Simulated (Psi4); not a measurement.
## Geometry relaxation of SnO (part 1 of 2)

The run: geometry relaxation of SnO (tin(ii) oxide), SMILES [O]=[Sn]. Method and program: PBEh-3c/def2-mSVP, RKS, core potentials def2 (Psi4 1.11).

The geometry comes from this level: GFN2-xTB.

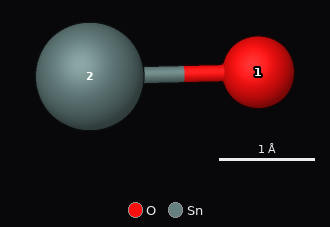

Figure 1. The input geometry (ball-and-stick view, seen at a tilt; atoms are numbered from 1 in the order of the input). Sticks mark near contacts.

**Input (osn.in)**
```
memory 1.6 GB

molecule {
  O      0.000000     0.000000     0.000000
  Sn     0.000000     0.000000     1.803580
}

set {
  geom_maxiter 60
}

opt("pbeh-3c")
```

Run on 1 thread of AMD EPYC (Zen 5), 16 GiB of memory available, shared host.

Run as:
```bash
psi4 -n 1 osn.in osn.out
```

**The program's output**
```
Psi4 1.11 release

gradient() will perform analytic gradient computation.

   => Loading Basis Set <=

    Name: DEF2-MSVP
    Role: ORBITAL
    Keyword: BASIS

    !!!  WARNING: ECP capability is in beta. Please check occupations closely.  !!!

   => PBEH3C: Empirical Dispersion <=

        s6 =       1.000000
        s8 =       0.000000
        a1 =       0.486000
        a2 =       4.500000

         ---------------------------------------------------------
                                   SCF
                              RKS Reference
                        1 Threads,   1525 MiB Core
         ---------------------------------------------------------

  ==> Geometry <==

    Molecular point group: c2v
    Full point group: C_inf_v

    Geometry (in Angstrom), charge = 0, multiplicity = 1:

       Center              X                  Y                   Z               Mass
    ------------   -----------------  -----------------  -----------------  -----------------
         O            0.000000000000     0.000000000000    -1.591300969321    15.994914619570
         SN           0.000000000000     0.000000000000     0.212279030679   119.902201630000

  Running in c2v symmetry.

  Rotational constants: A = ************  B =      0.36722  C =      0.36722 [cm^-1]
  Rotational constants: A = ************  B =  11008.99147  C =  11008.99147 [MHz]
  Nuclear repulsion =   51.639067342685109

  Charge       = 0
  Multiplicity = 1
  Electrons    = 30
  Nalpha       = 15
  Nbeta        = 15

  ==> Algorithm <==

  SCF Algorithm Type is DF.
  DIIS enabled.
  MOM disabled.
  Fractional occupation disabled.
  Guess Type is SAD.
  Energy threshold   = 1.00e-08
  Density threshold  = 1.00e-08
  Integral threshold = 1.00e-12

  ==> Primary Basis <==

  Basis Set: DEF2-MSVP
    Blend: DEF2-MSVP
    Number of shells: 17
    Number of basis functions: 41
    Number of Cartesian functions: 44
    Spherical Harmonics?: true
    Max angular momentum: 2

  Core potential: DEF2-MSVP
    Number of shells: 4
    Number of ECP primitives: 18
    Number of ECP core electrons: 28
    Max angular momentum: 3

  ==> DFT Potential <==

   => LibXC <=

    Version 7.1.2

   => Composite Functional: PBEH3C <=

    PBE Hybrid based 3C composite method with a small basis set, gCP and D3(BJ)

    Deriv               =              1
    GGA                 =           TRUE
    Meta                =          FALSE

    Exchange Hybrid     =           TRUE
    MP2 Hybrid          =          FALSE

   => Exchange Functionals <=

    0.5800     XC_GGA_X_PBE

   => Exact (HF) Exchange <=

    0.4200               HF

   => Correlation Functionals <=

    1.0000     XC_GGA_C_PBE

   => LibXC Density Thresholds  <==

    XC_GGA_C_PBE:  1.00E-12
    XC_GGA_X_PBE:  1.00E-15

   => Molecular Quadrature <=

    Radial Scheme          =       TREUTLER
    Pruning Scheme         =           NONE
    Nuclear Scheme         =       TREUTLER

    Blocking Scheme        =         OCTREE
    BS radius alpha        =              1
    Pruning alpha          =              1
    Radial Points          =             75
    Spherical Points       =            302
    Total Points           =          42594
    Total Blocks           =            395
    Max Points             =            255
    Max Functions          =             41
    Weights Tolerance      =       1.00E-15

   => Loading Basis Set <=

    Name: (DEF2-MSVP AUX)
    Role: JKFIT
    Keyword: DF_BASIS_SCF

  ==> Integral Setup <==

  DFHelper Memory: AOs need 0.005 GiB; user supplied 1.072 GiB.
  SCF_SUBTYPE=INCORE selected. In-core MEM_DF algorithm will be used.
  Using in-core AOs.

  ==> MemDFJK: Density-Fitted J/K Matrices <==

    J tasked:                   Yes
    K tasked:                   Yes
    wK tasked:                   No
    Memory [MiB]:              1097
    Algorithm:                 Core
    Schwarz Cutoff:           1E-12
    Mask sparsity (%):       0.0000
    Fitting Condition:        1E-10

   => Auxiliary Basis Set <=

  Basis Set: (DEF2-MSVP AUX)
    Blend: DEF2-UNIVERSAL-JKFIT
    Number of shells: 71
    Number of basis functions: 295
    Number of Cartesian functions: 402
    Spherical Harmonics?: true
    Max angular momentum: 5

  Cached 100.0% of DFT collocation blocks in 0.045 [GiB].

  Minimum eigenvalue in the overlap matrix is 3.7993801903E-02.
  Reciprocal condition number of the overlap matrix is 1.1698152026E-02.
    Using symmetric orthogonalization.

  ==> Pre-Iterations <==

  SCF Guess: Superposition of Atomic Densities via on-the-fly atomic UHF (no occupation information).

   -------------------------
    Irrep   Nso     Nmo
   -------------------------
     A1        20      20
     A2         3       3
     B1         9       9
     B2         9       9
   -------------------------
    Total      41      41
   -------------------------

  ==> Iterations <==

                           Total Energy        Delta E     RMS |[F,P]|

   @DF-RKS iter SAD:  -287.51963497730981   -2.87520e+02   0.00000e+00
   @DF-RKS iter   1:  -288.96570851299020   -1.44607e+00   3.80999e-02 ADIIS/DIIS
   @DF-RKS iter   2:  -284.57342535586736    4.39228e+00   9.91539e-02 ADIIS/DIIS
   @DF-RKS iter   3:  -288.89713843864115   -4.32371e+00   4.34435e-02 ADIIS/DIIS
   @DF-RKS iter   4:  -289.34726682800874   -4.50128e-01   8.78476e-03 ADIIS/DIIS
   @DF-RKS iter   5:  -289.36550851978791   -1.82417e-02   7.20976e-04 ADIIS/DIIS
   @DF-RKS iter   6:  -289.36564188286530   -1.33363e-04   5.75343e-05 DIIS
   @DF-RKS iter   7:  -289.36564262653127   -7.43666e-07   5.38988e-05 DIIS
   @DF-RKS iter   8:  -289.36564335533382   -7.28803e-07   1.19557e-05 DIIS
   @DF-RKS iter   9:  -289.36564339237418   -3.70404e-08   8.34973e-07 DIIS
   @DF-RKS iter  10:  -289.36564339255466   -1.80478e-10   1.17628e-07 DIIS
   @DF-RKS iter  11:  -289.36564339255852   -3.86535e-12   2.44262e-08 DIIS
   @DF-RKS iter  12:  -289.36564339255858   -5.68434e-14   2.02682e-09 DIIS
  Energy and wave function converged.

  ==> Post-Iterations <==

   Electrons on quadrature grid:
      Ntotal   =   29.9999969925 ; deviation = -3.007e-06

    Orbital Energies [Eh]
    ---------------------

    Doubly Occupied:

       1A1   -19.457755     2A1    -5.326805     1B1    -3.630550
       1B2    -3.630550     3A1    -3.619221     4A1    -1.149567
       5A1    -1.130770     1A2    -1.130770     2B1    -1.121520
       2B2    -1.121520     6A1    -0.944648     7A1    -0.475811
       3B1    -0.323531     3B2    -0.323531     8A1    -0.313247

    Virtual:

       4B1    -0.061367     4B2    -0.061367     9A1     0.054363
      10A1     0.173917     5B1     0.259691     5B2     0.259691
      11A1     0.351864    12A1     0.359912     2A2     0.359912
       6B1     0.434307     6B2     0.434307    13A1     0.568773
       7B1     1.133692     7B2     1.133692    14A1     1.153958
      15A1     1.846616    16A1     1.922001     3A2     1.922023
       8B2     1.987330     8B1     1.987330    17A1     2.308240
       9B1    14.530747     9B2    14.530747    18A1    15.019927
      19A1    25.430448    20A1    51.917510

    Final Occupation by Irrep:
             A1    A2    B1    B2
    DOCC [     8,    1,    3,    3 ]
    NA   [     8,    1,    3,    3 ]
    NB   [     8,    1,    3,    3 ]

  @DF-RKS Final Energy:  -289.36564339255858

   => Energetics <=

    Nuclear Repulsion Energy =             51.6390673426851095
    One-Electron Energy =                -583.4989680870080520
    Two-Electron Energy =                 258.3758622629381989
    DFT Exchange-Correlation Energy =     -15.8831607169497691
    Empirical Dispersion Energy =           0.0015558057758600
    VV10 Nonlocal Energy =                  0.0000000000000000
    Total Energy =                       -289.3656433925585816

Computation Completed

Properties will be evaluated at   0.000000,   0.000000,   0.000000 [a0]

Properties computed using the SCF density matrix

 Multipole Moments:

 ------------------------------------------------------------------------------------
     Multipole            Electronic (a.u.)      Nuclear  (a.u.)        Total (a.u.)
 ------------------------------------------------------------------------------------

 L = 1.  Multiply by 2.5417464519 to convert [e a0] to [Debye]
 Dipole X            :          0.0000000            0.0000000            0.0000000
 Dipole Y            :          0.0000000            0.0000000            0.0000000
 Dipole Z            :         16.7792729          -15.2317011            1.5475718
 Magnitude           :                                                    1.5475718

 ------------------------------------------------------------------------------------

	total time  =          2 seconds =       0.03 minutes

         ------------------------------------------------------------
                                   SCF GRAD
         ------------------------------------------------------------

  ==> Geometry <==

    Molecular point group: c2v
    Full point group: C_inf_v

    Geometry (in Angstrom), charge = 0, multiplicity = 1:

       Center              X                  Y                   Z               Mass
    ------------   -----------------  -----------------  -----------------  -----------------
         O            0.000000000000     0.000000000000    -1.591300969321    15.994914619570
         SN           0.000000000000     0.000000000000     0.212279030679   119.902201630000

  Nuclear repulsion =   51.639067342685109

  ==> Basis Set <==

  Basis Set: DEF2-MSVP
    Blend: DEF2-MSVP
    Number of shells: 17
    Number of basis functions: 41
    Number of Cartesian functions: 44
    Spherical Harmonics?: true
    Max angular momentum: 2

  Core potential: DEF2-MSVP
    Number of shells: 4
    Number of ECP primitives: 18
    Number of ECP core electrons: 28
    Max angular momentum: 3

  ==> DFJKGrad: Density-Fitted SCF Gradients <==

    Gradient:                    1
    J tasked:                  Yes
    K tasked:                  Yes
    wK tasked:                  No
    Integrals threads:           1
    Memory [MiB]:             1144
    Schwarz Cutoff:          1E-12
    Fitting Condition:       1E-10

   => Auxiliary Basis Set <=

  Basis Set: (DEF2-MSVP AUX)
    Blend: DEF2-UNIVERSAL-JKFIT
    Number of shells: 71
    Number of basis functions: 295
    Number of Cartesian functions: 402
    Spherical Harmonics?: true
    Max angular momentum: 5

   => Molecular Quadrature <=

    Radial Scheme          =       TREUTLER
    Pruning Scheme         =           NONE
    Nuclear Scheme         =       TREUTLER

    Blocking Scheme        =         OCTREE
    BS radius alpha        =              1
    Pruning alpha          =              1
    Radial Points          =             75
    Spherical Points       =            302
    Total Points           =          42594
    Total Blocks           =            395
    Max Points             =            255
    Max Functions          =             41
    Weights Tolerance      =       1.00E-15

  -Total Gradient:
     Atom            X                  Y                   Z
    ------   -----------------  -----------------  -----------------
       1        0.000000000000     0.000000000000     0.006259287933
       2        0.000000000000    -0.000000000000    -0.006199833185

	total time  =          0 seconds =       0.00 minutes

    			-----------------------------------------

    			 OPTKING 3.0: for geometry optimizations

    			        with contributions from

    			-----------------------------------------

	                            ===> Fragment 1 <==

	 Z (Atomic Numbers)          Masses                          Geom
	       8.000000            15.994915          0.00000000  0.00000000 -3.00712302
	      50.000000            119.902202         0.00000000  0.00000000  0.40114923

	 - Coordinate -           - BOHR/RAD -       - ANG/DEG -
	 R(1,2)           =         3.408272           1.803580

	        --- Internal Coordinate Step in ANG or DEG, aJ/ANG or AJ/DEG ---
	-------------------------------------------------------------------------------
	           Coordinate      Previous         Force          Change          New
	           ----------      --------        ------          ------        ------
	               R(1,2)       1.80358        0.05132        0.01275       1.81633
	-------------------------------------------------------------------------------

	                                 ==> Convergence Check <==

	Measures of convergence in internal coordinates in au.

	Criteria marked as inactive (o), active & met (*), and active & unmet ( ).

	----------------------------------------------------------------------------------------------~
	   Step    Total Energy     Delta E     Max Force     RMS Force      Max Disp      RMS Disp   ~
	----------------------------------------------------------------------------------------------~
	  Convergence Criteria     1.00e-06 *    3.00e-04 *             o    1.20e-03 *             o~
	----------------------------------------------------------------------------------------------~
	     1    -289.36564339   -2.89e+02      6.23e-03      6.23e-03 o    2.41e-02      2.41e-02 o  ~
	----------------------------------------------------------------------------------------------

Next Geometry in Ang
	Fragment 1 (Ang)

	    O   0.0000000000   0.0000000000  -1.5976768520
	   Sn   0.0000000000   0.0000000000   0.2186549134

    Structure for next step:
    Molecular point group: c2v
    Full point group: C_inf_v

    Geometry (in Angstrom), charge = 0, multiplicity = 1:

    O            0.000000000000     0.000000000000    -1.602551868469
    SN           0.000000000000     0.000000000000     0.213779896959

gradient() will perform analytic gradient computation.

  ==> Geometry <==

    Molecular point group: c2v
    Full point group: C_inf_v

    Geometry (in Angstrom), charge = 0, multiplicity = 1:

       Center              X                  Y                   Z               Mass
    ------------   -----------------  -----------------  -----------------  -----------------
         O            0.000000000000     0.000000000000    -1.602551868469    15.994914619570
         SN           0.000000000000     0.000000000000     0.213779896959   119.902201630000

  Running in c2v symmetry.

  Rotational constants: A = ************  B =      0.36208  C =      0.36208 [cm^-1]
  Rotational constants: A = ************  B =  10854.95432  C =  10854.95432 [MHz]
  Nuclear repulsion =   51.276529349234998

  Charge       = 0
  Multiplicity = 1
  Electrons    = 30
  Nalpha       = 15
  Nbeta        = 15

  ==> Algorithm <==

  SCF Algorithm Type is DF.
  DIIS enabled.
  MOM disabled.
  Fractional occupation disabled.
  Guess Type is READ.
  Energy threshold   = 1.00e-08
  Density threshold  = 1.00e-08
  Integral threshold = 1.00e-12

   => Molecular Quadrature <=

    Radial Scheme          =       TREUTLER
    Pruning Scheme         =           NONE
    Nuclear Scheme         =       TREUTLER

    Blocking Scheme        =         OCTREE
    BS radius alpha        =              1
    Pruning alpha          =              1
    Radial Points          =             75
    Spherical Points       =            302
    Total Points           =          42599
    Total Blocks           =            395
    Max Points             =            251
    Max Functions          =             41
    Weights Tolerance      =       1.00E-15

   => Loading Basis Set <=

    Name: DEF2-MSVP
    Role: ORBITAL
    Keyword: BASIS

    !!!  WARNING: ECP capability is in beta. Please check occupations closely.  !!!

  Reading orbitals from file scr/osn.default.4554.180.npy, no projection.

   => Auxiliary Basis Set <=

  Basis Set: (DEF2-MSVP AUX)
    Blend: DEF2-UNIVERSAL-JKFIT
    Number of shells: 71
    Number of basis functions: 295
    Number of Cartesian functions: 402
    Spherical Harmonics?: true
    Max angular momentum: 5

  Cached 100.0% of DFT collocation blocks in 0.045 [GiB].

  Minimum eigenvalue in the overlap matrix is 3.9186931769E-02.
  Reciprocal condition number of the overlap matrix is 1.2102542477E-02.
    Using symmetric orthogonalization.

  ==> Pre-Iterations <==

  SCF Guess: Orbitals guess was supplied from a previous computation.
```

Cost: the Psi4 run behind this (2 atoms in its input) took 5.1 s of wall time on one thread of AMD EPYC 9R45 (Zen 5). The machine was shared, so the time is rough.
